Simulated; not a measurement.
# PbS: single-point calculation

PbS (Fm-3m, 2 atoms in the cell), computed with DFT, PBE, PAW with the program's default frozen-core files, scalar-relativistic, no spin polarisation.

Its volume is 0.70 times that of the source entry. It belongs to a series of runs on one base structure; here: volume scaled by 0.7, to set the pressure. Figures and captions count atoms from 1; the log counts them from 0 in places.

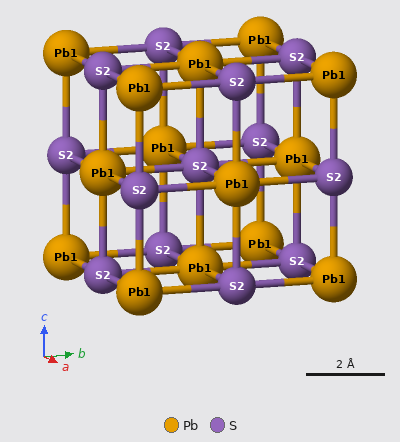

Figure 1. The structure (ball-and-stick view of the cell 4 times as large as that of the calculation, set on its symmetry axes, seen slightly off an axis; atoms are numbered from 1 in the order of the input).

### Input
```yaml
crystal:
  lattice:
    - [0.0, 2.6674415536, 2.6674415536]
    - [2.6674415536, 0.0, 2.6674415536]
    - [2.6674415536, 2.6674415536, 0.0]
  atoms:
    - { symbol: Pb, position: [0.0, 0.0, 0.0] }
    - { symbol: S, position: [0.5, 0.5, 0.5] }
kpoints:
  mp_grid: { grid: [14, 14, 14] }
scf:
  occupations: { method: fermi_dirac, width: 0.1 }
hamiltonian:
  xc: pbe
  pseudopotentials: { kind: paw }
output:
  forces: true
  stress: true
  eigenvalues: true
```

Run on 1 thread of Intel Xeon (Granite Rapids), 64 GiB of memory available, shared host.

Launched with:
```bash
dft run input.yaml --threads 1 --pin off --max-ram 3584MiB --backend cpu --events-out ev --progress --plain --runs-dir out
```

### Output
```
Engine: dft, x86_64-unknown-linux-gnu
Pseudopotentials: kind: paw
Pseudopotential: Pb, paw, valence charge 14, recommended cutoff 420 eV (normal), Pb.paw
Pseudopotential: S, paw, valence charge 6, recommended cutoff 420 eV (normal), S.paw
Functional definition: PBE
  parameter kappa = 0.804
  parameter beta = 0.06672455060314922
  exchange = pbe_x(kappa = kappa, mu = beta*pi^2/3)
  correlation = pbe_c(beta = beta)
Crystal: 2 atoms, lattice volume = 37.959 Å³
Basis set: ecut = 420 eV, 725 PW (Γ), exchange–correlation on 54×54×54 points (8 copies of the dense FFT grid, shifted against one another)
Bands: 14, of which v1, the nominal top of the filled ones, is band 10 counted from 1 (9 counted from 0)
Symmetry: 48 space group operations
Space group: Fm-3m (ITA 225), of the structure as read, at distance tolerance 3.4e-5 Å
k-points: 104 of 2744
Non-local potential: Pb, projectors of the file, l = 0: 2, l = 1: 2, l = 2: 2, l = 3: 2
Non-local potential: S, projectors of the file, l = 0: 2, l = 1: 2, l = 2: 2
PAW form: soft (Blöchl's): semilocal exchange-correlation on the pseudo side does not see the compensation charge
PAW one-centre angular grid: Pb, 590 points (default); XC on 64 Gauss nodes
PAW one-centre angular grid: S, 110 points (default); XC on 64 Gauss nodes
Initial density: superposition of atomic densities (neutral atoms: chi_scale 0, normalization atom), corrected by the library's trained network
Initial wavefunctions: pseudopotential atomic-orbital guess
Functional: x = pbe(κ = 0.804, μ = 0.2195149727645171), c = pbe(β = 0.06672455060314922)
SCF iter   1: F=—  HF=-12808.086366 eV  |F-HF|=—  |Δ(HF+E_count)|=         —  Δρ=1.37e-3  dr2=4.02e-4  ethr=1.77e-3  ⟨swp⟩=6.5  Hψ=9388  notcnv=0
preconditioner: auto → Kerker (q_TF=auto, 2.452 Å⁻¹)  [metal: Δε(μ)=0.130 eV  Ē_g=16.645 eV  σ=0.100 eV  W_gap=0.30  n_scr=14 (ndim 8)  ℏωp=27.0 eV  f_vac=0.000  D(μ)=0.19/eV (n_scr^D=0)]
SCF iter   2: F=—  HF=-12808.084322 eV  |F-HF|=—  |Δ(HF+E_count)|=   2.04e-3  Δρ=5.59e-4  dr2=4.96e-5  ethr=2.01e-6  ⟨swp⟩=2.5  Hψ=3417  notcnv=0
SCF iter   3: F=—  HF=-12808.084355 eV  |F-HF|=—  |Δ(HF+E_count)|=   3.24e-5  Δρ=3.31e-4  dr2=1.61e-5  ethr=2.48e-7  ⟨swp⟩=2.7  Hψ=2399  notcnv=0
SCF iter   4: F=—  HF=-12808.084398 eV  |F-HF|=—  |Δ(HF+E_count)|=   4.34e-5  Δρ=4.97e-5  dr2=7.37e-7  ethr=8.06e-8  ⟨swp⟩=2.9  Hψ=2554  notcnv=0
iter 5 did not close the SCF: its close was put off for the readings that it lacked (scf_convergence_deferred on its scf_iter line)
SCF iter   5: F=-12808.084398 eV  HF=-12808.084398 eV  |F-HF|=4.40e-8  |Δ(HF+E_count)|=   2.98e-7  Δρ=1.44e-5  dr2=9.75e-8  ethr=3.69e-9  ⟨swp⟩=3.0  Hψ=2540  notcnv=0
SCF iter   6: F=-12808.084398 eV  HF=-12808.084398 eV  |F-HF|=5.32e-9  |Δ(HF+E_count)|=   7.83e-9  Δρ=4.34e-6  dr2=9.80e-9  ethr=4.88e-10  ⟨swp⟩=4.3  Hψ=7605  notcnv=0
SCF 1 converged in 6 iterations: F = -12808.084398 eV  dr2 = 9.80e-9
  greatest PAW one-centre occupation: 0.982 electrons in one spin orbital (limit 2), on the Pb atom at site 0 (counted from 0), in its partial waves of l = 2
```

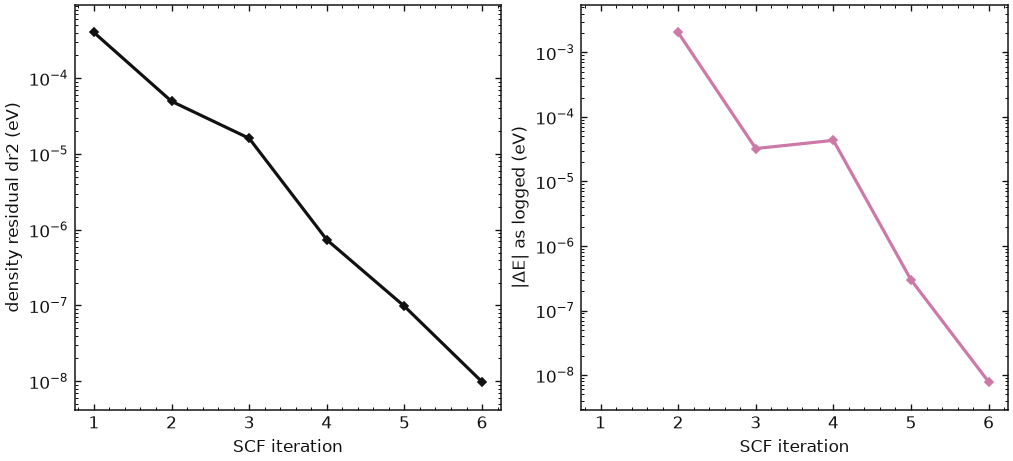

Figure 2. Convergence of the self-consistent field: density residual dr2 and size of the energy change against the SCF iteration. The residual falls at every step.

```
SCF converged after 6 iterations
Free energy (F): -12808.084398 eV
Harris-Foulkes:  -12808.084398 eV  (|F-HF|=5.32e-9)
Internal energy: -12808.078007 eV  (E = F + TS)
E sigma→0 (E₀):  -12808.081203 eV
Entropy (-TS):   -0.006392 eV (-3.196 meV/atom)
Fermi energy:    14.104988 eV
--- Per-component energies (eV) ---
  E_band       = 34.595106
  E_kinetic    = 406.924123
  E_local      = -980.578266  (includes V_loc(G=0)·N_el)
  E_nonlocal   = 379.980733
  E_hartree    = 396.656293
  E_xc         = -323.284860
  E_vxc        = -226.990256  (∫ρ·V_xc dr)
  E_paw        = -11005.176229  (= ΣΔE_a)
  E_vpaw       = -338.050149  (= ΣTr[D̂ρ^β])
  E_aug_tail   = 0.000047  (compensation charges beyond the density's cutoff)
  E_ewald      = -1682.599848
  E_smearing   = -0.006392  (= −TS)
  E_closure    = -0.000000  (closes the sum)
  Σ components = -12808.084398   (vs F -12808.084398, Δ=0.00e0)
--- Forces (eV/Å), atoms counted from 1 ---
  atom   1  Pb     0.00000000     0.00000000    -0.00000000
  atom   2  S      0.00000000     0.00000000     0.00000000
  max |Σ_I F_I| component: 3.65e-30 eV/Å
--- Stress (GPa, compression-positive) ---
       39.648533      -0.000000       0.000000
       -0.000000      39.648533      -0.000000
        0.000000      -0.000000      39.648533
  P = ⅓ Tr σ = 39.6485 GPa (396.485 kbar)
--- Band table (eV; the first three rows and the last of 104) ---
  k-point 0: bands = ["-3.4392", "-3.4392", "-3.4392", "-3.4382", "-3.4382", "-2.7658", "9.0833", "10.3179", "10.3179", "10.3179", "20.0167", "20.0167", "20.0167", "20.5367"]
  k-point 1: bands = ["-3.4445", "-3.4445", "-3.4396", "-3.4318", "-3.4318", "-2.6973", "8.3926", "10.3473", "10.3473", "10.9484", "19.0669", "19.6061", "19.6061", "20.4858"]
  k-point 2: bands = ["-3.4615", "-3.4615", "-3.4421", "-3.4117", "-3.4117", "-2.4930", "7.2936", "10.4334", "10.4334", "11.8564", "17.8617", "18.6167", "18.6167", "20.6018"]
  k-point 103: bands = ["-3.9806", "-3.4474", "-3.4303", "-3.3660", "-3.2430", "0.8618", "4.7408", "6.7845", "7.3322", "12.4441", "16.5785", "18.0854", "19.0208", "22.9150"]
```

### Results in brief

- outcome: converged
- space group (tolerance 0.01 Å): Fm-3m (225)
- electrons treated: 20
- free energy: −12808.0844 eV
- Fermi energy: 14.105 eV
- pressure: 39.65 GPa
- largest force (length of the vector): under 0.001 eV/Å
- wall time: 1.8 s
- peak memory: 0.4 GiB

### Remarks

Spin–orbit coupling is left out, which matters for Pb. The cell is under a pressure of 40 GPa at this level, so it is not at its equilibrium volume.
